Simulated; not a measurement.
System: AsPdF5.

```cif
data_structure
_symmetry_space_group_name_H-M 'P 1'
_symmetry_Int_Tables_number 1
_cell_length_a 3.4315
_cell_length_b 3.4315
_cell_length_c 6.6329
_cell_angle_alpha 90.000
_cell_angle_beta 90.000
_cell_angle_gamma 90.000
_cell_volume 78.11
loop_
_atom_site_label
_atom_site_type_symbol
_atom_site_fract_x
_atom_site_fract_y
_atom_site_fract_z
_atom_site_occupancy
As1 As 0.00000 0.00000 0.50000 1
Pd1 Pd 0.50000 0.50000 0.00000 1
F1 F 0.00000 0.00000 0.00000 1
F2 F 0.50000 0.00000 0.68217 1
F3 F 0.00000 0.50000 0.68217 1
F4 F 0.50000 0.00000 0.31783 1
F5 F 0.00000 0.50000 0.31783 1
```

Space group P4/mmm; a cell that goes back to a database of computed crystals (as listed there, or changed since), not necessarily the ambient phase; started from the SiSnPd5-123 prototype, which need not be the ambient phase.

Level of theory: DFT, r2SCAN+rVV10, plane waves, PAW.

**What will maps of the valence pseudo-density and electron localisation function show?**

Pd–F (2.43 Å): ρ is about 0.25 e/Å³ halfway; the ELF is about 0.05 at the midpoint: no shared electron pair shows on this line.

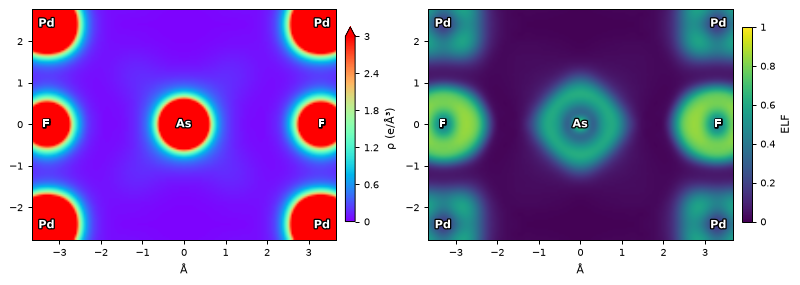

Computed valence pseudo-density and electron localisation function on the (11̄0) plane of the conventional cell, in this order. 

The density is the valence pseudo-density of a PAW calculation; it isn't the true density close to the nuclei.

Time and hardware: the r2SCAN+rVV10 relaxation behind this (7 atoms in its input) took 24 s of wall time on 4 threads of Arm Neoverse V1, with a peak memory of 0.73 GiB. Command: `dft run input.yaml --threads 4 --pin off --max-ram 4608MiB --backend cpu --events-out ev --progress --plain --runs-dir out`. The host was shared with other jobs. The program was a development build.
